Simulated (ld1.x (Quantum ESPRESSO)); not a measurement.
# Pseudopotential generation for Sm: RRKJ, PBE

Task: generate the file, and judge it by its errors in other configurations, its logarithmic derivatives, its ghosts and its cutoff.

Program: ld1.x (Quantum ESPRESSO) 7.5. Reference atom: PBE, scalar-relativistic, spherical and spin-unpolarised. All values are calculated.

15 further runs of the same task are left out: 7 that didn't finish, 8 set aside as unsound or not needed.

### Step 1. Settings

Typed settings, in words:

| Item | Value |
| --- | --- |
| element | samarium (Sm, Z = 62) |
| type | norm-conserving RRKJ (Kleinman–Bylander form) |
| frozen core | [Kr] |
| valence charge | 26 |
| reference configuration | 4d10 4f6 5s2 5p6 5d0 6s2 6p0 |
| partial waves | 5p (bound): rc 2.30 bohr; 4d (bound): rc 0.85 bohr; 4f (bound): rc 1.50 bohr; 5s (bound): rc 1.50 bohr |
| occupied shells without a wave | 6s |
| local potential | the s channel |
| core correction | Bessel-smoothed model core, default radius (core density twice the valence density) |

An earlier all-electron run gives the scale for the radii.

All-electron outer shells of the reference configuration (PBE, scalar-relativistic, ld1.x):

```json
{"shell": "4s", "level (eV)": "-332.09", "outermost node (bohr)": "0.30", "outermost maximum (bohr)": "0.54"}
{"shell": "4p", "level (eV)": "-247.47", "outermost node (bohr)": "0.30", "outermost maximum (bohr)": "0.56"}
{"shell": "4d", "level (eV)": "-128.80", "outermost node (bohr)": "0.28", "outermost maximum (bohr)": "0.59"}
{"shell": "5s", "level (eV)": "-43.27", "outermost node (bohr)": "0.69", "outermost maximum (bohr)": "1.27"}
{"shell": "5p", "level (eV)": "-23.23", "outermost node (bohr)": "0.73", "outermost maximum (bohr)": "1.43"}
{"shell": "6s", "level (eV)": "-3.58", "outermost node (bohr)": "1.70", "outermost maximum (bohr)": "3.66"}
{"shell": "4f", "level (eV)": "-2.47", "outermost node (bohr)": "–", "outermost maximum (bohr)": "0.61"}
{"shell": "5d", "level (eV)": "-1.68", "outermost node (bohr)": "0.84", "outermost maximum (bohr)": "2.17"}
{"shell": "6p", "level (eV)": "-1.21", "outermost node (bohr)": "2.06", "outermost maximum (bohr)": "4.94"}
```

### Step 2. Generating the potential

File Sm.in:

```
 &input
   title='Sm', zed=62., rel=1, dft='PBE', iswitch=3,
   config='[Xe] 4f6 5d0 6s2 6p0',
   nld=4, rlderiv=2.50, eminld=-11.0, emaxld=5.0, deld=0.04
 /
 &inputp
   pseudotype=2, tm=.false., rho0=0.01, lloc=0,
   nlcc=.true., new_core_ps=.true.,
   file_pseudopw='Sm.UPF', file_wfcaegen='ae.wfc', file_wfcncgen='nc.wfc', file_beta='beta', file_chi='chi'
 /
4
5P  2  1   6.00   0.00  2.30  2.30  0.0
4D  3  2  10.00   0.00  0.85  0.85  0.0
4F  4  3   6.00   0.00  1.50  1.50  0.0
5S  1  0   2.00   0.00  1.50  1.50  0.0
 &test
   configts(1)='4d10 4f6 5s2 5p6 5d0 6s2 6p0'
 /
```

Command:

```
$ ld1.x < Sm.in > Sm.out
```

What the program wrote to Sm.out (without the banner and most projector matrices):

```text
     Program LD1 v.7.5
     --------------------------- All-electron run ----------------------------

     Sm
     scalar relativistic calculation

     atomic number is 62.00
     dft =PBE   lsd =0 sic =0 latt =0  beta=0.20 tr2=1.0E-14
     Exchange-correlation= PBE
                           (   1   4   3   4   0   0   0)
     mesh =1259 r(mesh) =  99.27220 a.u. xmin = -7.00 dx = 0.01250
     1 Ry =  13.60569312 eV, c = 137.03599908

     n l     nl                  e(Ry)          e(Ha)          e(eV)
     1 0     1S 1( 2.00)     -3430.9348     -1715.4674    -46680.2466
     2 0     2S 1( 2.00)      -560.6449      -280.3224     -7627.9623
     2 1     2P 1( 6.00)      -500.0836      -250.0418     -6803.9843
     3 0     3S 1( 2.00)      -122.8350       -61.4175     -1671.2552
     3 1     3P 1( 6.00)      -103.9062       -51.9531     -1413.7157
     4 0     4S 1( 2.00)       -24.4078       -12.2039      -332.0844
     4 1     4P 1( 6.00)       -18.1886        -9.0943      -247.4685
     3 2     3D 1(10.00)       -78.2939       -39.1469     -1065.2424
     5 0     5S 1( 2.00)        -3.1802        -1.5901       -43.2685
     5 1     5P 1( 6.00)        -1.7074        -0.8537       -23.2302
     4 2     4D 1(10.00)        -9.4665        -4.7333      -128.7985
     4 3     4F 1( 6.00)        -0.1815        -0.0908        -2.4700
     5 2     5D 1( 0.00)        -0.1236        -0.0618        -1.6818
     6 0     6S 1( 2.00)        -0.2633        -0.1316        -3.5822
     6 1     6P 1( 0.00)        -0.0888        -0.0444        -1.2080

     final scf error:  7.8E-15 reached in  28 iterations

     Etot =  -20854.432852 Ry,  -10427.216426 Ha, -283739.013644 eV

     Ekin =   22293.799343 Ry,   11146.899671 Ha,  303322.592400 eV
     Encl =  -50769.955657 Ry,  -25384.977828 Ha, -690760.436536 eV
     Eh   =    8092.225354 Ry,    4046.112677 Ha,  110100.334842 eV
     Exc  =    -470.501892 Ry,    -235.250946 Ha,   -6401.504350 eV

     normalization and overlap integrals

     s(1S/1S) =  1.000000  <r> =   0.0227  <r2> =    0.0007  r(max) =   0.0144
     s(2S/2S) =  1.000000  <r> =   0.0970  <r2> =    0.0111  r(max) =   0.0819
     s(2P/2P) =  1.000000  <r> =   0.0855  <r2> =    0.0089  r(max) =   0.0662
     s(3S/3S) =  1.000000  <r> =   0.2549  <r2> =    0.0742  r(max) =   0.2341
     s(3P/3P) =  1.000000  <r> =   0.2533  <r2> =    0.0743  r(max) =   0.2283
     s(4S/4S) =  1.000000  <r> =   0.5791  <r2> =    0.3785  r(max) =   0.5408
     s(4P/4P) =  1.000000  <r> =   0.6132  <r2> =    0.4276  r(max) =   0.5615
     s(3D/3D) =  1.000000  <r> =   0.2310  <r2> =    0.0627  r(max) =   0.1869
     s(5S/5S) =  1.000000  <r> =   1.4099  <r2> =    2.2375  r(max) =   1.2654
     s(5P/5P) =  1.000000  <r> =   1.6611  <r2> =    3.1415  r(max) =   1.4339
     s(4D/4D) =  1.000000  <r> =   0.6707  <r2> =    0.5221  r(max) =   0.5903
     s(4F/4F) =  1.000000  <r> =   1.0194  <r2> =    1.4728  r(max) =   0.6129
     s(5D/5D) =  1.000000  <r> =   3.3473  <r2> =   14.1568  r(max) =   2.1660
     s(6S/6S) =  1.000000  <r> =   4.3206  <r2> =   21.2266  r(max) =   3.6615
     s(6P/6P) =  1.000000  <r> =   6.0658  <r2> =   42.3694  r(max) =   4.9425

     ------------------------ End of All-electron run ------------------------

     --------------------- Generating NC pseudopotential ---------------------

      Generating local pot.: lloc=0, matching radius rcloc =   1.5000

      Computing core charge for nlcc:

       r > 0.40 : true rho core
      Core charge pseudized with two Bessel functions
      Integrated core pseudo-charge :  24.62

      Wfc   5P  rcut= 2.277  Estimated cut-off energy=       35.10 Ry
      This function has    0 nodes for 0 < r <    2.277

      Wfc   4D  rcut= 0.859  Estimated cut-off energy=      320.52 Ry
      This function has    0 nodes for 0 < r <    0.859

      Wfc   4F  rcut= 1.489  Estimated cut-off energy=      133.97 Ry
      This function has    0 nodes for 0 < r <    1.489

     ------------------- End of pseudopotential generation -------------------

     [... the all-electron block is printed once more ...]


     Computing logarithmic derivative in   2.50086
     Message from routine compute phi:
     negative determinant

      ld=  -0.161382 f2ae  0.080908 faenor  0.564776

       Warning: n=3, l=2 expected 0 nodes, found 1
       Setting wfc to zero for this iteration
       (This warning will only be printed once per wavefunction)

     Computing logarithmic derivative in   2.50086
     Computing the partial wave expansion
       no projector for channel:   0
     R is outside the sphere for l=    1 j= 0.00
     R is outside the sphere for l=    2 j= 0.00
     R is outside the sphere for l=    3 j= 0.00

     ---------------------- Testing the pseudopotential ----------------------

     Sm
     scalar relativistic calculation

     atomic number is 62.00   valence charge is 26.00
     dft =PBE   lsd =0 sic =0 latt =0  beta=0.20 tr2=1.0E-14
     mesh =1259 r(mesh) =  99.27220 xmin = -7.00 dx = 0.01250

     n l     nl             e AE (Ry)        e PS (Ry)    De AE-PS (Ry)
     3 2     4D   1(10.00)       -9.46651       -9.46651       -0.00000
     4 3     4F   1( 6.00)       -0.18154       -0.18154        0.00000
     1 0     5S   1( 2.00)       -3.18018       -3.18021        0.00003
     2 1     5P   1( 6.00)       -1.70739       -1.70739        0.00000
     4 2     5D   1( 0.00)       -0.12361       -0.06474       -0.05888  !
     2 0     6S   1( 2.00)       -0.26329       -0.26630        0.00301
     3 1     6P   1( 0.00)       -0.08879       -0.08958        0.00079

     eps = 7.2E-15  iter = 15

     Etot =  -20854.432852 Ry,  -10427.216426 Ha, -283739.013644 eV
     Etotps =  -742.226861 Ry,    -371.113430 Ha,  -10098.510896 eV

     Ekin =     380.459098 Ry,     190.229549 Ha,    5176.409734 eV
     Encl =   -1007.329882 Ry,    -503.664941 Ha,  -13705.421252 eV
     Ehrt =     518.618368 Ry,     259.309184 Ha,    7056.162358 eV
     Ecxc =    -179.835931 Ry,     -89.917966 Ha,   -2446.792492 eV
     (Ecc =    -120.188129 Ry,     -60.094065 Ha,   -1635.242804 eV)
     Epseu=    -454.138513 Ry,    -227.069257 Ha,   -6178.869244 eV

     ---------------------- End of pseudopotential test ----------------------
```

It took 2.4 s on 1 thread of Neoverse-V1, shared host. This counts the later configuration tests of the new file too.

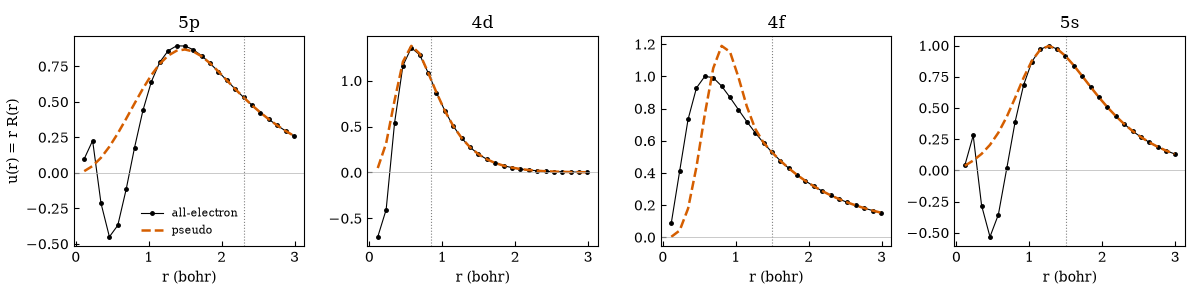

All-electron and pseudo partial waves (5p, 4d, 4f, 5s), with the matching radii dotted. The curves join 26 sampled radii, too few to resolve the innermost nodes.

(Continued in part 2 of 2.)
